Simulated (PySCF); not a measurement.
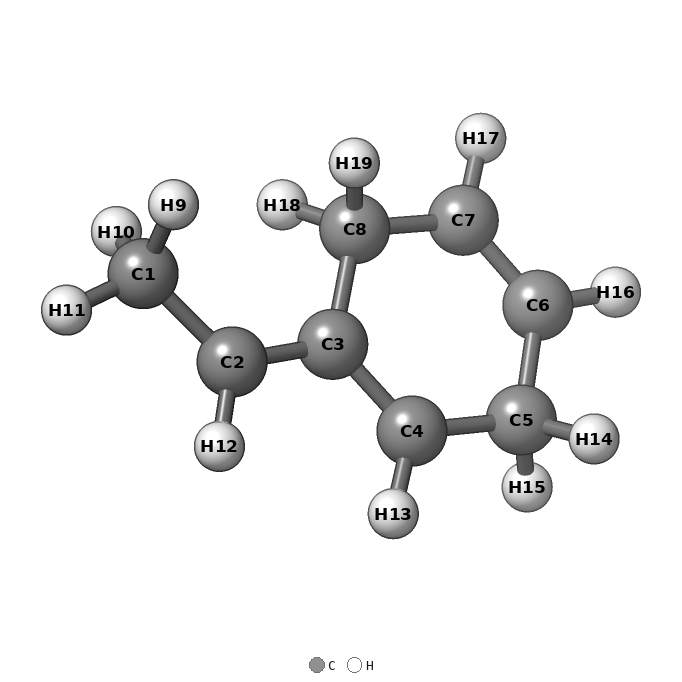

State: neutral, doublet. The geometry was computed by an optimisation with PBE0-D3(BJ)/def2-SVP. No frequency run is at hand to confirm it as a minimum. Level of theory: UKS B3LYP, IGLO-III on C, pcH-1 on H, non-relativistic (PySCF 2.14.0).

Give the isotropic hyperfine couplings (Fermi-contact term alone) of C1, C2, C3, C4, C5, C6, C7, C8, H9, H10, H11, H12, H13, H14, H15, H16, H17, H18, H19.

```json
{"atom": "C1", "isotope": "13C", "a_iso (MHz)": "−23.6"}
{"atom": "C2", "isotope": "13C", "a_iso (MHz)": "56.6"}
{"atom": "C3", "isotope": "13C", "a_iso (MHz)": "−45.9"}
{"atom": "C4", "isotope": "13C", "a_iso (MHz)": "51.7"}
{"atom": "C5", "isotope": "13C", "a_iso (MHz)": "−20.3"}
{"atom": "C6", "isotope": "13C", "a_iso (MHz)": "1.5"}
{"atom": "C7", "isotope": "13C", "a_iso (MHz)": "−1.7"}
{"atom": "C8", "isotope": "13C", "a_iso (MHz)": "5.3"}
{"atom": "H9", "isotope": "1H", "a_iso (MHz)": "93.2"}
{"atom": "H10", "isotope": "1H", "a_iso (MHz)": "64.0"}
{"atom": "H11", "isotope": "1H", "a_iso (MHz)": "4.7"}
{"atom": "H12", "isotope": "1H", "a_iso (MHz)": "−42.7"}
{"atom": "H13", "isotope": "1H", "a_iso (MHz)": "−37.9"}
{"atom": "H14", "isotope": "1H", "a_iso (MHz)": "64.8"}
{"atom": "H15", "isotope": "1H", "a_iso (MHz)": "60.8"}
{"atom": "H16", "isotope": "1H", "a_iso (MHz)": "−1.8"}
{"atom": "H17", "isotope": "1H", "a_iso (MHz)": "0.5"}
{"atom": "H18", "isotope": "1H", "a_iso (MHz)": "−14.5"}
{"atom": "H19", "isotope": "1H", "a_iso (MHz)": "−15.6"}
```

Cost: the PySCF run behind this (19 atoms in its input) took 3 min (wall time) on one thread (processor not recorded).
